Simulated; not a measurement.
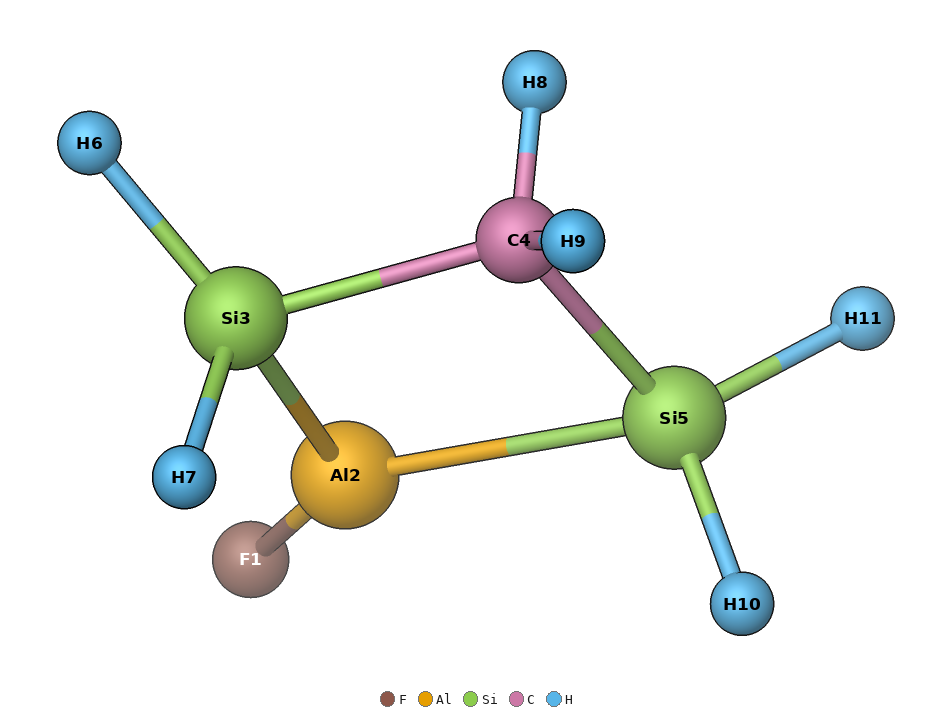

Atoms fade into the background with distance from the viewer. The computed structure is the end point of a PBE0-D4/def2-TZVP optimisation. No frequency run is at hand to confirm it as a minimum.

Question: What is the conformation of the ring Al2–Si3–C4–Si5?

Answer: It is puckered (butterfly). The Cremer–Pople amplitude Q is 0.33 Å.

Question: Give the torsion angles round the ring, beginning with the bond from its second to its third atom.

Answer: −20°, 20°, −15°, 15°.

The PBE0-D4/def2-TZVP relaxation behind this (11 atoms in its input) took 35 s on 4 threads of Arm Neoverse V1. The host was shared, and the program was a development build.
